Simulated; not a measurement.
# Quasiparticle gap of TeWS (2H monolayer), part 2 of 2

Aim: the quasiparticle gap of TeWS (2H monolayer), starting from PBE.

PBE, then G0W0 on it, plane waves, PAW. Known limits of the many-body steps: not at the basis limit; coarse mesh for a sheet; no spin-orbit coupling.

So far. Step 3 (Bands along the symmetry lines): The gap is indirect, with the least direct gap 0.33 eV higher.

## (4) G0W0 on the 6×6×1 mesh

G0W0 replaces the xc potential by the self-energy, built once from these orbitals. Only a window of levels is corrected, while the sums run over the empty bands that the input names. This step takes PAW set soft_1 files.

This step: G0W0 on PBE, plane waves, PAW; PAW set soft_1.

Input file input.yaml:

```yaml
crystal:
  lattice:
    - [3.3292565399, 0.0, 0.0]
    - [-1.6646282699, 2.8832207392, 0.0]
    - [0.0, 0.0, 30.0]
  atoms:
    - { symbol: W, position: [0.3333333333, 0.6666666667, 0.5071854417] }
    - { symbol: S, position: [0.6666666667, 0.3333333333, 0.5567934964] }
    - { symbol: Te, position: [0.6666666667, 0.3333333333, 0.4432065036] }
  periodic: [true, true, false]
kpoints:
  mp_grid: { grid: [6, 6, 1] }
hamiltonian:
  xc: pbe
  pseudopotentials: { kind: paw, paw: { folder: soft_1 } }
scf:
  occupations: { method: fixed }
  convergence: { dr2_threshold: 1.0e-10 }
gw:
  n_empty_bands: 342
  ecut_chi: 65.0
  qp_bands: [v2, c2]
  qp_kpoints: band_edges
  screening: { model: contour_deformation }
```

Started as:

```console
> dft run input.yaml --threads 4 --pin off --max-ram 17510MiB --backend cpu --events-out ev --progress --plain --runs-dir out
```

Numbers of over 12 decimals in the logs are rounded to 6 here.

Output:

```text
[...]
Crystal: 3 atoms, lattice volume = 287.969 Å³
Basis set: ecut = 420 eV, 5705 PW (Γ)
Bands: 22, of which v1, the nominal top of the filled ones, is band 18 counted from 1 (17 counted from 0)
Symmetry: 6 space group operations
[...]
k-points: 7 of 36 (time reversal used)
[...]
SCF iter   1: F=—  HF=-18269.649762 eV  |F-HF|=—  |Δ(HF+E_count)|=         —  Δρ=1.73e-2  dr2=3.63e0  ethr=3.10e-3  ⟨swp⟩=7.3  Hψ=923  notcnv=0  defer=14
[...]
SCF iter  14: F=-18269.138907 eV  HF=-18269.138907 eV  |F-HF|=3.64e-11  |Δ(HF+E_count)|=  3.64e-12  Δρ=3.06e-8  dr2=4.50e-12  ethr=1.00e-12  ⟨swp⟩=11.6  Hψ=912  notcnv=0
SCF 1 converged in 14 iterations: F = -18269.138907 eV  dr2 = 4.50e-12
[...]
G₀W₀ screening: q 1/7
[... further progress lines ...]
SCF converged after 14 iterations
Free energy (F): -18269.138907 eV
[...]
Internal energy: -18269.138907 eV  (E = F + TS)
E sigma→0 (E₀):  -18269.138907 eV
Fermi energy:    -5.040482 eV
[...]
--- Band table (eV; the first three rows and the last of 7) ---
  k-point 0: bands = [... 14 lower, -7.8087, -5.8756, -5.8756, -5.0405, -2.2732 (-2.2732°), -2.2732 (-2.2732°), -1.4334, -1.2295]
  k-point 1: bands = [... 14 lower, -7.7309, -6.6025, -6.1314, -5.3092, -2.9608, -2.3173, -2.2892, -1.3415]
  k-point 2: bands = [... 14 lower, -8.0009, -7.2185, -6.0938, -5.9093, -3.4127, -2.7988, -1.6508, -0.8979]
  k-point 6: bands = [... 14 lower, -8.6824, -8.5127, -7.2453, -5.2909, -3.6182, -2.5827, -1.6384, -0.3215]
  ° read free of the cell's end (the report's vacuum.weakly_bound_levels)
--- G₀W₀: contour deformation, 7 samples at zero and on the imaginary axis and 2 off it, 36 q-points, 342 empty bands' worth ---
  eigenvalues of the whole cell's RPA ε∞ on this k-mesh (on a slab, of 1 + 4πα/V) = 1.1844, 4.4841, 4.4841; static W/v taken at q = 0 is 0.432544
  gw.qp_kpoints: band_edges: 7 of 7 stored k-points solved, in 1 pass; an edge of the gap read off the rows below is read off those points alone
    ik  band        ε_KS         Σx   Σc(E_QP)       V_xc       Z   E_QP_lin       E_QP  E_QP is
     0    17     -5.8756   -19.7019     1.0630   -18.5785  0.7247    -5.9360    -5.9359  root
     0    18     -5.0405   -17.6690     0.8818   -16.6345  0.7239    -5.1938    -5.1932  root
     0    19     -2.2732   -13.7759    -3.8014   -18.2057  0.7160    -1.6300    -1.6448  root
     0    20     -2.2732   -13.7759    -3.8014   -18.2057  0.7160    -1.6300    -1.6448  root
     1    17     -6.1314   -19.2943     1.1939   -17.9965  0.7223    -6.2356    -6.2353  root
     1    18     -5.3092   -18.3375     1.1269   -17.0755  0.7200    -5.4448    -5.4443  root
     1    19     -2.9608   -12.4868    -3.4553   -16.4514  0.7367    -2.4424    -2.4515  root
     1    20     -2.3173   -13.2435    -3.9307   -17.7705  0.7243    -1.7076    -1.7211  root
     2    17     -6.0938   -18.1254     1.4773   -16.4745  0.7095    -6.2685    -6.2673  root
     2    18     -5.9093   -18.3847     1.2971   -16.9034  0.7327    -6.0945    -6.0935  root
     2    19     -3.4127   -13.1059    -3.5639   -17.1849  0.7314    -2.8893    -2.8977  root
     2    20     -2.7988   -14.9052    -3.7875   -19.2781  0.7167    -2.2002    -2.2134  root
     3    17     -5.9717   -17.6193     1.4599   -15.9285  0.7184    -6.2044    -6.2026  root
     3    18     -5.6878   -17.5728     1.3586   -15.9796  0.7409    -5.9239    -5.9224  root
     3    19     -2.8942   -12.5342    -3.8701   -16.8890  0.7242    -2.4000    -2.4095  root
     3    20     -2.7430   -16.3108    -4.1848   -21.1355  0.7058    -2.0860    -2.1030  root
     4    17     -6.7269   -17.6897     1.6388   -15.7704  0.7226    -7.0095    -7.0074  root
     4    18     -5.5021   -18.6900     1.2053   -17.3504  0.7222    -5.6370    -5.6365  root
     4    19     -3.6703   -13.1612    -3.2663   -16.9354  0.7366    -3.1552    -3.1625  root
     4    20     -2.7825   -14.0476    -3.9031   -18.5180  0.7193    -2.2026    -2.2152  root
     5    17     -7.0657   -18.1539     2.2090   -15.6282  0.7130    -7.3858    -7.3825  root
     5    18     -5.5197   -17.9435     0.9291   -16.8698  0.7252    -5.6648    -5.6643  root
     5    19     -3.3048   -13.7609    -3.5343   -17.8116  0.7266    -2.7797    -2.7885  root
     5    20     -2.5442   -15.6566    -4.2733   -20.5451  0.7028    -1.9104    -1.9291  root
     6    17     -7.2453   -18.8158     2.3294   -16.2028  0.7093    -7.5296    -7.5289  root
     6    18     -5.2909   -17.8059     0.5060   -17.1908  0.7274    -5.4002    -5.3999  root
     6    19     -3.6182   -15.2560    -3.5562   -19.3909  0.7210    -3.0293    -3.0394  root
     6    20     -2.5827   -13.0440    -3.7748   -17.3695  0.7269    -2.0205    -2.0319  root
```

Elapsed: 2.3 min, on 4 threads of Arm Neoverse V2, shared host; peak memory 2.9 GiB; 8.7 min of CPU time.

This step gave:

* bands summed: 360
* plane waves in the screening matrix: 339
* q-points in the mesh: 36
* G0W0 gap on the mesh: 2.031 eV
* k of the valence top: 0, 0, 0
* k of the conduction bottom: 0.1667, 0.1667, 0
* starting gap on the mesh: 1.370 eV
* Z at the valence top: 0.7239
* Z at the conduction bottom: 0.7366
* least direct G0W0 gap on the computed points: 2.360 eV

The gap on the mesh goes from 1.37 eV to 2.03 eV, a correction of +0.66 eV. Between the two edge states, bare exchange in place of the xc potential would open the gap by 4.81 eV, and correlation takes back 4.15 eV. The start differs from the 1.35 eV found before because this mesh misses an edge.

Limits: finite bands, cutoff and mesh; coarse mesh for a sheet; no spin-orbit coupling. v1 is the top filled band, c1 the lowest empty one. The levels before and after the correction (eV, zero at the valence-band top of each column):

```csv
,conduction bottom,valence top
Kohn-Sham,1.37,0.00
G0W0,2.03,0.00
```

```csv
,level,occupation,energy (eV)
Kohn-Sham,Γ v2,2,-0.835
Kohn-Sham,Γ v1,2,0.000
Kohn-Sham,Γ c1-c2,0,2.767
Kohn-Sham,(0.167 0.167 0) v2,2,-1.686
Kohn-Sham,(0.167 0.167 0) v1,2,-0.462
Kohn-Sham,(0.167 0.167 0) c1,0,1.370
Kohn-Sham,(0.167 0.167 0) c2,0,2.258
G0W0,Γ v2,2,-0.743
G0W0,Γ v1,2,0.000
G0W0,Γ c1-c2,0,3.548
G0W0,(0.167 0.167 0) v2,2,-1.814
G0W0,(0.167 0.167 0) v1,2,-0.443
G0W0,(0.167 0.167 0) c1,0,2.031
G0W0,(0.167 0.167 0) c2,0,2.978
```

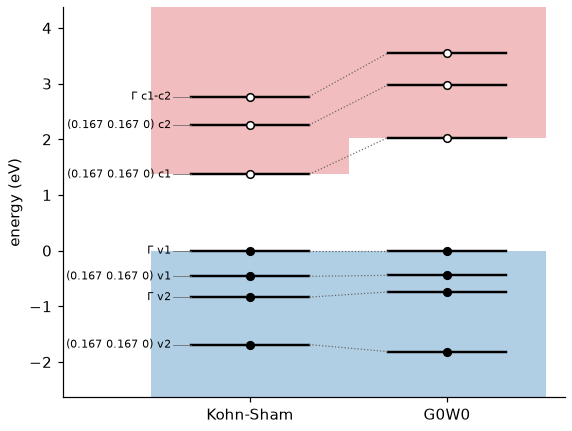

Levels before and after the correction. Shaded: valence and conduction bands. Filled marks are occupied levels, open marks empty ones.

How the two edges are built up, in eV (the quasiparticle level is the starting level plus Σx plus Σc less Vxc):

```csv
run,edge,start,Σx,Σc,Vxc,Z,QP
G0W0,valence top,-5.04,-17.67,0.88,-16.63,0.72,-5.19
G0W0,conduction bottom,-3.67,-13.16,-3.27,-16.94,0.74,-3.16
```

The mesh misses an edge: the PBE gap is 1.37 eV on it and 1.35 eV over path and its own mesh together. Taking the shift of +0.66 eV as rigid gives 2.01 eV for the zone.

## (5) Spin-orbit coupling

Spin-orbit coupling can split or shift the edges; a non-collinear run measures by how much.

This step: DFT, PBE with spin-orbit coupling, plane waves, PAW; PAW set soft_1.

Input file input.yaml:

```yaml
crystal:
  lattice:
    - [3.3292565399, 0.0, 0.0]
    - [-1.6646282699, 2.8832207392, 0.0]
    - [0.0, 0.0, 30.0]
  atoms:
    - { symbol: W, position: [0.3333333333, 0.6666666667, 0.5071854417] }
    - { symbol: S, position: [0.6666666667, 0.3333333333, 0.5567934964] }
    - { symbol: Te, position: [0.6666666667, 0.3333333333, 0.4432065036] }
  periodic: [true, true, false]
kpoints:
  mp_grid: { grid: [6, 6, 1] }
  band_path:
    path:
      - [0.0, 0.0, 0.0]
      - [0.5, 0.0, 0.0]
      - [0.3333333333, 0.3333333333, 0.0]
      - [0.2, 0.2, 0.0]
    npoints: 1
hamiltonian:
  xc: pbe
  pseudopotentials: { kind: paw_fr, paw: { folder: soft_1 } }
scf:
  occupations: { method: fixed }
  n_extra_bands: 10
magnetization:
  noncollinear: true
  spin_orbit: true
output:
  eigenvalues: true
  forces: true
  stress: true
```

Output:

```text
[...]
non-collinear run that drives no moment, with spin-orbit: no starting moment large enough to seed its density (crystal.atoms[].spin), no starting occupations that ask for one, no magnetisation constraint and no magnetic field, so the semilocal B_xc is pinned to zero
Crystal: 3 atoms, lattice volume = 287.969 Å³
Basis set: ecut = 420 eV, 5705 PW (Γ), exchange–correlation on 48×48×432 points (8 copies of the dense FFT grid, shifted against one another)
Bands: 46, of which v1, the nominal top of the filled ones, is band 36 counted from 1 (35 counted from 0)
Symmetry: 6 space group operations + 6 with time reversal
[...]
k-points: 7 of 36 (time reversal used)
Projection manifold: j_resolved (fully-relativistic pseudo-atomic orbitals)
[...]
SCF iter   1: F=—  HF=-18296.990453 eV  |F-HF|=—  |Δ(HF+E_count)|=         —  Δρ=1.75e-2  dr2=3.55e0  dr2_m=0.00e0 (ungated)  ethr=3.10e-3  |M|=0.00e0 ∫|m|=0.00e0 μB  |m|>n=0.0e0 m-floor=0.0e0 τ_xc=0.0e0  β_m=0.30  ⟨swp⟩=7.9  Hψ=1879  notcnv=0  defer=39
[...]
spin=Noncollinear: Resta preconditioning applied to the charge; magnetization (m_x, m_y, m_z) channels mix plain (no charge-response kernel on spin).
SCF iter   2: F=—  HF=-18296.687611 eV  |F-HF|=—  |Δ(HF+E_count)|=   3.03e-1  Δρ=1.29e-2  dr2=1.88e0  dr2_m=0.00e0 (ungated)  ethr=3.10e-3  |M|=0.00e0 ∫|m|=0.00e0 μB  |m|>n=0.0e0 m-floor=0.0e0 τ_xc=0.0e0  β_m=0.27  ⟨swp⟩=5.6  Hψ=705  notcnv=0  defer=42
[...]
SCF iter  10: F=-18296.470991 eV  HF=-18296.470991 eV  |F-HF|=2.89e-8  |Δ(HF+E_count)|=   3.07e-7  Δρ=3.34e-6  dr2=5.36e-8  dr2_m=0.00e0 (ungated)  ethr=2.78e-10  |M|=0.00e0 ∫|m|=0.00e0 μB  |m|>n=0.0e0 m-floor=0.0e0 τ_xc=0.0e0  ⟨swp⟩=27.7  Hψ=3526  notcnv=0
SCF 1 converged in 10 iterations: F = -18296.470991 eV  dr2 = 5.36e-8
[...]
SCF converged after 10 iterations
Magnetization: |M| = 0.0000 μB,  M = (+0.0000, +0.0000, +0.0000) μB
Absolute magnetization: 0.0000 μB (∫|m|)
  site 0: m = (+0.0000, +0.0000, +0.0000) μB, |m| = 0.0000 μB  (R = 1.00 Å)
  site 1: m = (+0.0000, +0.0000, +0.0000) μB, |m| = 0.0000 μB  (R = 1.00 Å)
  site 2: m = (+0.0000, +0.0000, +0.0000) μB, |m| = 0.0000 μB  (R = 1.12 Å)
Free energy (F): -18296.470991 eV
[...]
Internal energy: -18296.470991 eV  (E = F + TS)
E sigma→0 (E₀):  -18296.470991 eV
Fermi energy:    -4.989793 eV
[...]
--- Forces (eV/Å), atoms counted from 1 ---
  atom   1  W     -0.00000000     0.00000000     0.03735895
  atom   2  S     -0.00000000     0.00000000     0.10937482
  atom   3  Te     0.00000000     0.00000000    -0.14673060
  max |Σ_I F_I| component: 3.17e-6 eV/Å
--- 2D stress c σ (N/m, compression-positive) ---
        1.864331       0.000000       0.000000
        0.000000       1.864331       0.000000
        0.000000       0.000000       0.000000
  P = ½ c Tr σ = 1.8643 N/m
--- Band table (eV; the first three rows and the last of 7) ---
  k-point 0: bands = [... 32 lower, -5.7610, -5.7610, -4.9898, -4.9898, -2.2922 (-2.2922°), -2.2922 (-2.2922°), -2.2431 (-2.2431°), -2.2431 (-2.2431°), ... 6 higher]
  k-point 1: bands = [... 32 lower, -6.1608, -6.0324, -5.3226, -5.2434, -3.0167, -2.9321, -2.4725, -2.3395, ... 6 higher]
  k-point 2: bands = [... 32 lower, -6.1606, -6.1012, -5.8612, -5.8065, -3.5396, -3.2490, -2.8107, -2.7821, ... 6 higher]
  k-point 6: bands = [... 32 lower, -7.2888, -7.2226, -5.4761, -5.0695, -3.6513, -3.6163, -2.5521, -2.5508, ... 6 higher]
  ° read free of the cell's end (the report's vacuum.weakly_bound_levels)
```

It took 13 s on 4 threads; peak memory 1.3 GiB.

Numbers from this step:

```yaml
gap: 1.228 eV
valence_top_at: Γ
conduction_bottom_at: k = (0.200, 0.200, 0.000)
least_direct_gap: 1.418 eV
cell_height: 30 Å
thickness_between_outer_atoms: 3.408 Å
ionisation_potential_top_face: 5.708 eV
electron_affinity_top_face: 4.481 eV
```

The gap stands −0.12 eV against PBE.

With spin-orbit coupling the PBE gap goes from 1.347 eV to 1.228 eV, a change of −0.119 eV, read at the same corners and edge points and on the mesh. Added to the G0W0 gap, 2.007 eV (2.031 eV on the mesh, less 0.023 eV for edges off it), it gives 1.888 eV.

## (6) Outcome

| Item | Value |
| --- | --- |
| PBE gap | 1.35 eV, indirect |
| G0W0 gap on the mesh | 2.03 eV, from k = Γ to k = (0.167, 0.167, 0.000) |
| G0W0 gap over the zone (rigid shift) | 2.01 eV |
| with the spin-orbit change | 1.89 eV |
| GW settings | 6×6×1 mesh, 342 empty bands, screening to 65 eV, PAW set soft_1 files |
| known limits | not at the basis limit; coarse mesh for a sheet |

**Reading.** G0W0 changes the gap by +0.66 eV, from 1.37 eV to 2.03 eV on the mesh: the valence edge shifts by −0.15 eV and the conduction edge by +0.51 eV on the run's own scale; in a sheet such absolute shifts are far from their band limit. Z is 0.72 and 0.74 at the edges, as usual for well-defined quasiparticles. The GW step took 2.3 min, about 35 times the 4 s of the PBE step. The run is at finite bands, cutoff and mesh; with a second rung (159 bands and 36 eV gave 2.04 eV, 360 bands and 65 eV 2.03 eV), a line in one over the bands estimates the limit at 2.02 eV on this mesh. The mesh in the plane is coarse for a sheet; gap and any exciton binding can still move on denser ones.

[Paths, hosts, dates, memory and timing lines, banners, echoed tables and standing remarks are left out of the program output.]

[Logs are printed without paths, hosts, clocks, repeated set-up lines and the standing remarks that a program may print on its own settings, such as how far it seeks lower states.]

[Runs of the session that timed out or met a known fault of the program may be left out.]

[Cells called generated may have been cut or substituted from an entry of the Crystallography Open Database or the Materials Project.]

[Hosts, paths, dates, database ids (printed as entryN), source tags and the programs' standing remarks are cut or masked in the printed files.]
